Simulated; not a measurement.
# Gd3S: a trial structure relaxed

Aim: relax a trial structure of Gd3S and see where it ends.

Computed with an electronic-structure code (DFT PBE, scalar-relativistic, plane waves, PAW, unless a step's input says otherwise).

**1. Starting point**

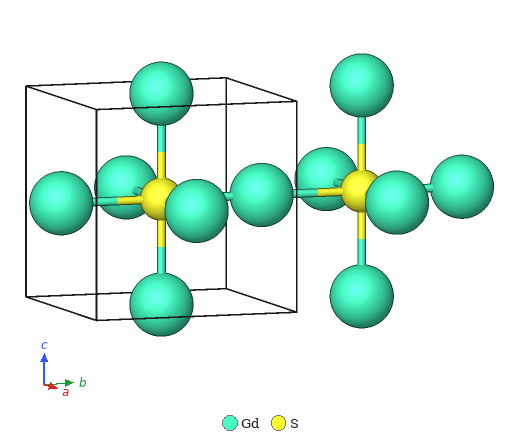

The starting structure, seen slightly off an axis (gadolinium teal, sulfur yellow). 1×2×1 cells are drawn. Atoms on the faces are drawn again on the opposite ones.

Coordinates:

```xyz
4
Lattice="4.8276 0.0000 0.0000 0.0000 4.8276 0.0000 0.0000 0.0000 4.8276" Properties=species:S:1:pos:R:3 pbc="T T T"
Gd    0.0000    2.4138    2.4138
Gd    2.4138    0.0000    2.4138
Gd    2.4138    2.4138    0.0000
S     2.4138    2.4138    2.4138
```

The cell is invented: random cell by space group and Wyckoff sites (Pm-3m, No. 221). The dimensions are guesses.

**2. Probe: one point on a coarse mesh**

File input.yaml:

```yaml
crystal:
  lattice:
    - [4.82756114, 0.0, 0.0]
    - [0.0, 4.82756114, 0.0]
    - [0.0, 0.0, 4.82756114]
  atoms:
    - { symbol: Gd, position: [0.0, 0.5, 0.5], spin: 7.0 }
    - { symbol: Gd, position: [0.5, 0.0, 0.5], spin: 7.0 }
    - { symbol: Gd, position: [0.5, 0.5, 0.0], spin: 7.0 }
    - { symbol: S, position: [0.5, 0.5, 0.5] }
basis:
  ecutwfc: 420
kpoints:
  mp_grid: { grid: [4, 4, 4] }
hamiltonian:
  xc: pbe
scf:
  occupations: { method: gaussian, width: 0.1 }
  lower_state_search: "off"
output:
  forces: true
  stress: true
  eigenvalues: true
  populations: true
magnetization:
  spin_polarized: true
```

On the command line:

```bash
$ dft run input.yaml --threads 1 --pin off --max-ram 2560MiB --backend cpu --events-out ev --progress --plain --runs-dir out
```

Standard output (excerpt; [...] marks lines left out):

```text
[...]
SCF converged after 14 iterations
Magnetization: 23.2107 μB (41.6054 up, 18.3946 down)
Absolute magnetization: 23.2267 μB (∫|ρ↑−ρ↓|, with the PAW one-centre terms)
Spin contamination: 0.0375 ħ² per cell (⟨S²⟩ above its minimum at these occupations)
Per-site moments (μB) at R_I (Å): [(6.946064869729467, 0.9956844851250001), (6.946064869729466, 0.9956844851250001), (6.946064869729469, 0.9956844851250001), (0.019189332001866795, 0.9956844851250001)]
Free energy (F): -28897.940691 eV
[...]
E sigma→0 (E₀):  -28897.926862 eV
Entropy (-TS):   -0.027658 eV (-6.915 meV/atom)
Fermi energy:    11.799822 eV
[...]
--- Forces (eV/Å), atoms counted from 1 ---
  atom   1  Gd     0.00000000     0.00000000    -0.00000000
  atom   2  Gd     0.00000000    -0.00000000     0.00000000
  atom   3  Gd     0.00000000    -0.00000000     0.00000000
  atom   4  S      0.00000000    -0.00000000     0.00000000
[...]
--- Stress (GPa, compression-positive) ---
       22.617131      -0.000000       0.000000
       -0.000000      22.617131       0.000000
        0.000000       0.000000      22.617131
  P = ⅓ Tr σ = 22.6171 GPa (226.171 kbar)
--- Band table (eV; the first three rows and the last of 20) ---
[...]
--- Löwdin populations: 4 sites ---
  site symbol       q [e]    m [muB]
     0     Gd     18.0649     7.7189
     1     Gd     18.0649     7.7189
     2     Gd     18.0649     7.7189
     3      S      5.5719     0.0108
  spilling = 0.003891 (of n_electrons = 60.000000)
```

It took 24 s on 1 thread of Arm Neoverse N1, shared host; peak memory 0.41 GiB.

Site by site:

```
atom  moment in the atom's sphere (μB)  Löwdin electrons
 Gd1                              6.95             18.06
 Gd2                              6.95             18.06
 Gd3                              6.95             18.06
  S4                              0.02              5.57
```

The Löwdin counts miss 0.23 of the 60 electrons, which the atomic orbitals do not span, so they are no charges.

From the probe: pressure 22.6 GPa, largest force 0.00 eV/Å, gap on this mesh none (metal). A cheap, loose relaxation comes first.

**3. A loose first relaxation**

input.yaml, as its differences from that of step 2:

```diff
@@ -26 +26,6 @@
   spin_polarized: true
+relax:
+  adjacent_minimum: "off"
+  f_tol: 0.04
+  max_steps: 70
+  cell: { stress_tol: 0.4 }
```

On the command line:

```bash
$ dft run input.yaml --threads 1 --pin off --max-ram 2560MiB --backend cpu --events-out ev --progress --plain --runs-dir out
```

Standard output:

```text
Warning: RAYON_NUM_THREADS=1 ignored (pool sized by the plan → 1); use --threads N
Gd: projections on atomic orbitals take those of the free atom [Kr 4d10] 4f7 5s2 5p6 5d1 6s2, of charge +0.00 (hamiltonian.pseudopotentials.projection_atoms); the dataset's partial waves leave at most 2.5e-4 of an orbital's norm unspanned inside its sphere
Engine: dft, aarch64-unknown-linux-gnu
Pseudopotentials: kind: paw
Pseudopotential: Gd, paw, valence charge 18, recommended cutoff 420 eV (normal), Gd.paw
Pseudopotential: S, paw, valence charge 6, recommended cutoff 420 eV (normal), S.paw
Functional definition: PBE
  parameter kappa = 0.804
  parameter beta = 0.06672455060314922
  exchange = pbe_x(kappa = kappa, mu = beta*pi^2/3)
  correlation = pbe_c(beta = beta)
Crystal: 4 atoms, lattice volume = 112.508 Å³
Basis set: ecut = 420 eV, 2205 PW (Γ), exchange–correlation on 72×72×72 points (8 copies of the dense FFT grid, shifted against one another)
Bands: 49, of which v1, the nominal top of the filled ones, is band 30 counted from 1 (29 counted from 0)
Symmetry: 48 space group operations
Space group: Pm-3m (ITA 221), of the structure as read, at distance tolerance 4.8e-5 Å
Magnetic group: BNS 221.92 (UNI 1594), of the structure as read, at distance tolerance 4.8e-5 Å
k-points: 10 of 64
Non-local potential: Gd, projectors of the file, l = 0: 3, l = 1: 2, l = 2: 2, l = 3: 3
Non-local potential: S, projectors of the file, l = 0: 2, l = 1: 2, l = 2: 2
PAW form: soft (Blöchl's): semilocal exchange-correlation on the pseudo side does not see the compensation charge
PAW one-centre angular grid: Gd, 590 points (default); XC on 64 Gauss nodes
PAW one-centre angular grid: S, 110 points (default); XC on 64 Gauss nodes
Initial density: superposition of atomic densities (chi_scale 0.1, normalization cell, long waves kept (reshape's long-wave potential 0.00 eV rms))
Starting moments: Σ|m| = 21 μB on 3 of 4 sites
Initial wavefunctions: pseudopotential atomic-orbital guess
Functional: x = pbe(κ = 0.804, μ = 0.2195149727645171), c = pbe(β = 0.06672455060314922)
SCF iter   1: F=—  HF=-28890.613960 eV  |F-HF|=—  |Δ(HF+E_count)|=         —  Δρ=2.26e-1 (↑2.26e-1 ↓2.09e-1)  dr2=4.01e0  dr2_m=4.84e1  M=22.405 μB ∫|m|=22.441 μB  β_m=1.00  ethr=3.10e-3  ⟨swp⟩=5.8  Hψ=3526  notcnv=0
preconditioner: auto → Kerker (q_TF=auto, 2.457 Å⁻¹)  [metal: Δε(μ)=0.004 eV  Ē_g=10.839 eV  σ=0.100 eV  W_gap=0.02  n_scr=26 (ndim 8)  ℏωp=25.7 eV  f_vac=0.011  D(μ)=13.61/eV (n_scr^D=178)]
spin=Collinear: Kerker preconditioning applied to the charge; magnetization (m = ρ↑ − ρ↓) channel mixes plain (no charge-response kernel on spin).
SCF iter   2: F=—  HF=-28882.784487 eV  |F-HF|=—  |Δ(HF+E_count)|=    7.83e0  Δρ=6.33e-2 (↑2.57e-2 ↓6.33e-2)  dr2=2.19e0  dr2_m=1.91e0  M=23.124 μB ∫|m|=23.166 μB  β_m=1.00  ethr=3.10e-3  ⟨swp⟩=3.0  Hψ=2308  notcnv=0  defer=67
SCF iter   3: F=—  HF=-28887.652106 eV  |F-HF|=—  |Δ(HF+E_count)|=    4.87e0  Δρ=1.01e-2 (↑1.01e-2 ↓1.01e-2)  dr2=1.13e0  dr2_m=2.67e-2  M=22.494 μB ∫|m|=22.535 μB  β_m=0.30  ethr=3.10e-3  ⟨swp⟩=2.2  Hψ=1719  notcnv=0  defer=67
SCF iter   4: F=—  HF=-28893.368334 eV  |F-HF|=—  |Δ(HF+E_count)|=    5.72e0  Δρ=1.58e-2 (↑8.56e-3 ↓1.58e-2)  dr2=1.13e-1  dr2_m=1.44e-1  M=23.142 μB ∫|m|=23.158 μB  β_m=1.00  ethr=1.89e-3  ⟨swp⟩=2.8  Hψ=2068  notcnv=0  defer=71
SCF iter   5: F=—  HF=-28895.277456 eV  |F-HF|=—  |Δ(HF+E_count)|=    1.91e0  Δρ=7.57e-3 (↑4.71e-3 ↓7.57e-3)  dr2=1.44e-1  dr2_m=2.92e-3  M=23.216 μB ∫|m|=23.233 μB  β_m=1.00  ethr=1.89e-4  ⟨swp⟩=2.6  Hψ=2073  notcnv=0  defer=71
SCF iter   6: F=—  HF=-28896.578244 eV  |F-HF|=—  |Δ(HF+E_count)|=    1.30e0  Δρ=4.49e-3 (↑4.49e-3 ↓4.38e-3)  dr2=7.73e-2  dr2_m=1.95e-4  M=23.220 μB ∫|m|=23.238 μB  β_m=0.30  ethr=1.89e-4  ⟨swp⟩=2.2  Hψ=1755  notcnv=0  defer=71
Mixer restart at iter 6: flushing history
spin-set hold released at iteration 6 (site moments contracting): the magnetisation degrees of freedom join the quasi-Newton model from the next iteration; the mixer history was flushed
SCF iter   7: F=—  HF=-28897.258309 eV  |F-HF|=—  |Δ(HF+E_count)|=   6.80e-1  Δρ=2.22e-3 (↑2.22e-3 ↓1.61e-3)  dr2=1.43e-2  dr2_m=4.16e-4  M=23.167 μB ∫|m|=23.184 μB  β_m=0.65  ethr=1.29e-4  ⟨swp⟩=2.0  Hψ=1621  notcnv=0  defer=72
SCF iter   8: F=—  HF=-28898.012988 eV  |F-HF|=—  |Δ(HF+E_count)|=   7.55e-1  Δρ=7.66e-3 (↑5.50e-3 ↓7.66e-3)  dr2=1.60e-1  dr2_m=3.59e-3  M=23.361 μB ∫|m|=23.378 μB  β_m=0.49  ethr=2.38e-5  ⟨swp⟩=3.0  Hψ=2144  notcnv=0  defer=72
SCF iter   9: F=—  HF=-28897.941928 eV  |F-HF|=—  |Δ(HF+E_count)|=   7.11e-2  Δρ=1.56e-3 (↑6.93e-4 ↓1.56e-3)  dr2=5.10e-3  dr2_m=4.28e-4  M=23.247 μB ∫|m|=23.262 μB  β_m=0.74  ethr=2.38e-5  ⟨swp⟩=3.0  Hψ=2279  notcnv=0  defer=72
SCF iter  10: F=—  HF=-28897.940641 eV  |F-HF|=—  |Δ(HF+E_count)|=   1.29e-3  Δρ=2.68e-4 (↑2.38e-4 ↓2.68e-4)  dr2=3.53e-4  dr2_m=2.04e-5  M=23.232 μB ∫|m|=23.247 μB  β_m=0.81  ethr=8.50e-6  ⟨swp⟩=2.2  Hψ=1354  notcnv=0  defer=72
SCF iter  11: F=—  HF=-28897.940667 eV  |F-HF|=—  |Δ(HF+E_count)|=   2.63e-5  Δρ=1.98e-4 (↑7.92e-5 ↓1.98e-4)  dr2=4.31e-5  dr2_m=1.32e-5  M=23.221 μB ∫|m|=23.237 μB  β_m=0.90  ethr=5.89e-7  ⟨swp⟩=2.0  Hψ=1482  notcnv=0  defer=72
SCF iter  12: F=—  HF=-28897.940690 eV  |F-HF|=—  |Δ(HF+E_count)|=   2.33e-5  Δρ=5.44e-5 (↑3.07e-5 ↓5.44e-5)  dr2=4.84e-6  dr2_m=6.80e-7  M=23.212 μB ∫|m|=23.228 μB  β_m=0.95  ethr=7.19e-8  ⟨swp⟩=2.0  Hψ=1550  notcnv=0  defer=72
SCF iter  13: F=—  HF=-28897.940691 eV  |F-HF|=—  |Δ(HF+E_count)|=   7.68e-7  Δρ=2.08e-5 (↑7.03e-6 ↓2.08e-5)  dr2=7.47e-7  dr2_m=9.86e-8  M=23.211 μB ∫|m|=23.227 μB  β_m=0.98  ethr=8.06e-9  ⟨swp⟩=2.0  Hψ=1471  notcnv=0  defer=72
SCF iter  14: F=-28897.940691 eV  HF=-28897.940691 eV  |F-HF|=1.24e-8  |Δ(HF+E_count)|=   1.89e-7  Δρ=4.49e-6 (↑4.49e-6 ↓3.88e-6)  dr2=8.07e-8  dr2_m=9.86e-9  M=23.211 μB ∫|m|=23.226 μB  ethr=1.67e-10  ⟨swp⟩=10.8  Hψ=4623  notcnv=0
SCF 1 converged in 14 iterations: F = -28897.940691 eV  dr2 = 8.07e-8
relax step   1: F+E_penalty+E_count = -28897.94069140 eV  Δ(F+E_penalty+E_count) = +0.000e0 eV  max|allowed force component| = 3.326e-29 eV/Å  Δτ_max = 0.0000 Å  P = +22.617 GPa  Ω = 112.508 Å³  (14 SCF iters, dr2 threshold 1.00e-7 eV, accepted)
[... from here on, the SCF cycles and remarks between the steps are left out ...]
relax step   2: F+E_penalty+E_count = -28899.56500087 eV  Δ(F+E_penalty+E_count) = -1.624e0 eV  max|allowed force component| = 1.124e-29 eV/Å  Δτ_max = 0.0000 Å  P = +8.926 GPa  Ω = 129.777 Å³  energy of the carried Pulay correction = -3.348e-3 eV  (12 SCF iters, dr2 threshold 4.00e-7 eV, accepted)
relax step   3: F+E_penalty+E_count = -28900.04519751 eV  Δ(F+E_penalty+E_count) = -4.802e-1 eV  max|allowed force component| = 8.152e-30 eV/Å  Δτ_max = 0.0000 Å  P = +2.347 GPa  Ω = 144.159 Å³  energy of the carried Pulay correction = -5.796e-3 eV  (13 SCF iters, dr2 threshold 4.00e-7 eV, accepted)
relax step   4: F+E_penalty+E_count = -28900.09202078 eV  Δ(F+E_penalty+E_count) = -4.682e-2 eV  max|allowed force component| = 7.783e-29 eV/Å  Δτ_max = 0.0000 Å  P = -0.487 GPa  Ω = 152.934 Å³  energy of the carried Pulay correction = -7.161e-3 eV  (13 SCF iters, dr2 threshold 4.00e-7 eV, accepted)
relax step   5: F+E_penalty+E_count = -28900.09478043 eV  Δ(F+E_penalty+E_count) = -2.760e-3 eV  max|allowed force component| = 5.013e-30 eV/Å  Δτ_max = 0.0000 Å  P = +0.012 GPa  Ω = 151.252 Å³  energy of the carried Pulay correction = -6.907e-3 eV  (9 SCF iters, dr2 threshold 4.00e-7 eV, accepted)
relax step   6: F+E_penalty+E_count = -28900.15083086 eV  Δ(F+E_penalty+E_count) = -5.605e-2 eV  max|allowed force component| = 7.724e-30 eV/Å  Δτ_max = 0.0000 Å  P = +0.754 GPa  Ω = 151.252 Å³  stress off target by 7.54e-1 GPa  SCF on the basis re-selected at this cell (its energy is not comparable with the rows above)  (8 SCF iters)
relax step   7: F+E_penalty+E_count = -28900.15756332 eV  Δ(F+E_penalty+E_count) = -6.732e-3 eV  max|allowed force component| = 6.101e-29 eV/Å  Δτ_max = 0.0000 Å  P = +0.173 GPa  Ω = 153.729 Å³  energy of the carried Pulay correction = -3.549e-4 eV  (8 SCF iters, dr2 threshold 4.00e-7 eV, accepted)
relax step   8: F+E_penalty+E_count = -28900.15787319 eV  Δ(F+E_penalty+E_count) = -3.099e-4 eV  max|allowed force component| = 5.890e-29 eV/Å  Δτ_max = 0.0000 Å  P = +0.170 GPa  Ω = 153.729 Å³  stress off target by 1.70e-1 GPa  SCF on the basis re-selected at this cell (its energy is not comparable with the rows above)  (7 SCF iters)
basis re-selected at this cell: Δ(F+E_penalty+E_count) = -3.099e-4 eV, ΔP = -0.002 GPa vs the last step (what re-selecting the basis moved, of the pressure what is left beyond the Pulay correction that the steps carried, after the strain that the cell walked since its last selection, with what the two solves' SCF thresholds leave and, on support functions, any second-order correction that the steps lacked; it is no measure of the basis error at this ecutwfc). This SCF's stress stands 1.70e-1 GPa from its target on what of the cell is left free (relax.cell.stress_tol is 4.00e-1 GPa) and its largest allowed force component is 5.89e-29 eV/Å (relax.f_tol is 4.00e-2 eV/Å): within both
SCF converged after 7 iterations
Magnetization: 23.8082 μB (41.9041 up, 18.0959 down)
Absolute magnetization: 23.8463 μB (∫|ρ↑−ρ↓|, with the PAW one-centre terms)
Spin contamination: 0.0301 ħ² per cell (⟨S²⟩ above its minimum at these occupations)
Per-site moments (μB) at R_I (Å): [(7.078967844240302, 1.1048741955464596), (7.078967844240298, 1.1048741955464596), (7.078967844240295, 1.1048741955464596), (0.01983551014163829, 1.1048741955464596)]
Free energy (F): -28900.157873 eV
Harris-Foulkes:  -28900.157873 eV  (|F-HF|=3.64e-11)
Internal energy: -28900.103474 eV  (E = F + TS)
E sigma→0 (E₀):  -28900.130674 eV
Entropy (-TS):   -0.054399 eV (-13.600 meV/atom)
Fermi energy:    8.265005 eV
--- Per-component energies (eV) ---
  E_band       = -326.086761
  E_kinetic    = 1313.223531
  E_local      = -8464.560181  (includes V_loc(G=0)·N_el)
  E_nonlocal   = 905.836506
  E_hartree    = 3542.232929
  E_xc         = -793.815044
  E_vxc        = -842.401574  (∫ρ·V_xc dr)
  E_paw        = -19953.617261  (= ΣΔE_a)
  E_vpaw       = -322.651301  (= ΣTr[D̂ρ^β])
  E_aug_tail   = 0.000002  (compensation charges beyond the density's cutoff)
  E_ewald      = -5449.403956
  E_smearing   = -0.054399  (= −TS)
  E_closure    = -0.000000  (closes the sum)
  Σ components = -28900.157873   (vs F -28900.157873, Δ=0.00e0)
--- Forces (eV/Å), atoms counted from 1 ---
  atom   1  Gd     0.00000000    -0.00000000     0.00000000
  atom   2  Gd     0.00000000    -0.00000000     0.00000000
  atom   3  Gd     0.00000000     0.00000000     0.00000000
  atom   4  S      0.00000000     0.00000000     0.00000000
  max |Σ_I F_I| component: 2.44e-28 eV/Å
--- Stress (GPa, compression-positive) ---
        0.170090       0.000000      -0.000000
        0.000000       0.170090       0.000000
       -0.000000       0.000000       0.170090
  P = ⅓ Tr σ = 0.1701 GPa (1.701 kbar)
--- Band table (eV; the first three rows and the last of 20) ---
  k-point 0 ↑: bands = ["-37.2941", "-37.2582", "-37.2582", "-14.9635", "-14.9635", "-14.9635", "-14.7381", "-14.7381", "-14.7381", "-14.6332", "-14.6332", "-14.6332", "-6.4244", "3.0305", "3.0305", "3.0305", "3.2937", "3.2937", "3.2937", "3.3127", "3.3127", "3.3127", "3.3668", "3.3887", "3.3887", "3.3887", "3.4457", "3.4457", "3.4675", "3.4675", "3.4675", "3.4929", "3.4929", "3.4929", "4.7813", "4.7813", "4.7813", "5.0242", "6.8950", "6.8950", "6.8950", "7.2825", "7.2825", "10.1466", "10.1466", "10.5031", "10.5031", "10.5031", "11.7121"]
[... 3 lines left out ...]
--- Relaxed structure (6 steps of the walk, 6 accepted, 2 SCFs on fresh bases) ---
  F+E_penalty+E_count = -28900.15787319 eV   max|allowed force component| = 5.890e-29 eV/Å   (the final SCF, on the basis selected at the relaxed cell)
  cell:  # Å, volume = 153.7293 Å³
    - [5.356965796588896, 3.404482412109519e-33, -2.5679065925163143e-34]
    - [2.377319775102994e-33, 5.356965796588896, 0.0]
    - [-2.5679065925163143e-34, 2.5679065925163143e-34, 5.356965796588896]
  atoms:
    - { symbol: Gd, position: [-8.319464547566182e-39, 0.49999999999999994, 0.49999999999999994] }
    - { symbol: Gd, position: [0.49999999999999994, -3.9568184781179976e-39, 0.49999999999999994] }
    - { symbol: Gd, position: [0.49999999999999994, 0.49999999999999994, -4.565559695210971e-40] }
    - { symbol: S, position: [0.49999999999999994, 0.49999999999999994, 0.49999999999999994] }
--- Löwdin populations: 4 sites ---
  site symbol       q [e]    m [muB]
     0     Gd     17.8946     7.9061
     1     Gd     17.8946     7.9061
     2     Gd     17.8946     7.9061
     3      S      6.0332    -0.0347
  spilling = 0.004718 (of n_electrons = 60.000000)
```

It took 2.8 min on 1 thread of Arm Neoverse N1, shared host; peak memory 0.47 GiB.

Relaxation path:

| step | E - E(step 1) (eV/cell) | largest force component (eV/Å) | pressure (GPa) | volume (Å³) |
| --- | --- | --- | --- | --- |
| 1 | 0.0000 | 0.0000 | 22.62 | 112.51 |
| 2 | -1.6243 | 0.0000 | 8.93 | 129.78 |
| 3 | -2.1045 | 0.0000 | 2.35 | 144.16 |
| 4 | -2.1513 | 0.0000 | -0.49 | 152.93 |
| 5 | -2.1541 | 0.0000 | 0.01 | 151.25 |
| 6 | -2.2101 | 0.0000 | 0.75 | 151.25 |
| 7 | -2.2169 | 0.0000 | 0.17 | 153.73 |
| 8 | -2.2172 | 0.0000 | 0.17 | 153.73 |

Step 1 is the start. Steps 6, 8 each repeat the geometry before them on a plane-wave basis chosen anew, so the energy can jump there without any move.

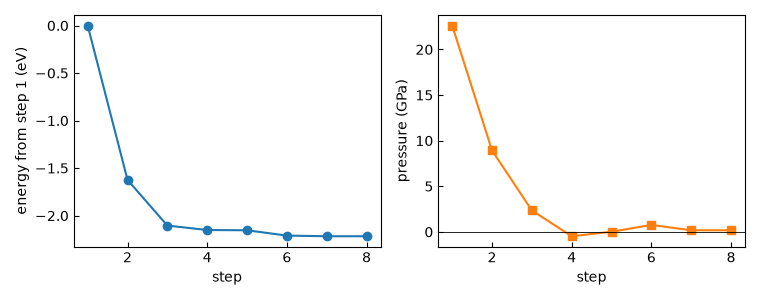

Energy and pressure along the relaxation.

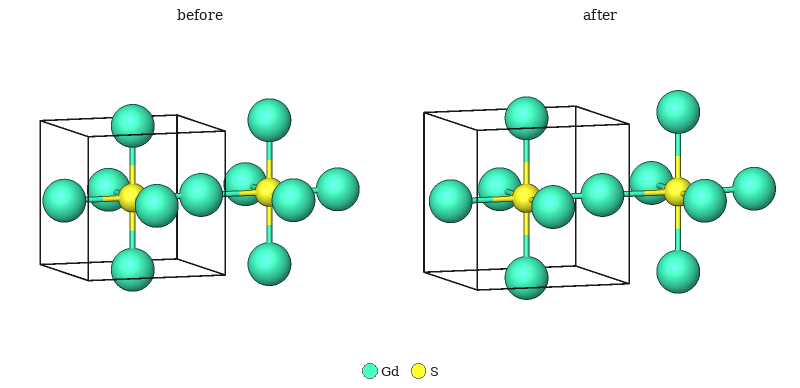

The structure before (left) and after (right) the relaxation, drawn at the same scale.

|  | before | after | change |
| --- | --- | --- | --- |
| a (Å) | 4.828 | 5.357 | +11.0 % |
| b (Å) | 4.828 | 5.357 | +11.0 % |
| c (Å) | 4.828 | 5.357 | +11.0 % |
| volume (Å³/atom) | 28.13 | 38.43 | +36.6 % |
| shortest distance (Å) | 2.414 | 2.678 | +11.0 % |
| space group (0.01 Å) | Pm-3m | Pm-3m | same |

Forces and stress were held to the start's 48 operations: a distortion of lower symmetry was not tested.

Site by site:

```
atom  moment in the atom's sphere (μB)  Löwdin electrons
 Gd1                              7.08             17.89
 Gd2                              7.08             17.89
 Gd3                              7.08             17.89
  S4                              0.02              6.03
```

The Löwdin counts miss 0.28 of the 60 electrons, which the atomic orbitals do not span, so they are no charges.

[end of part 1 of 2]
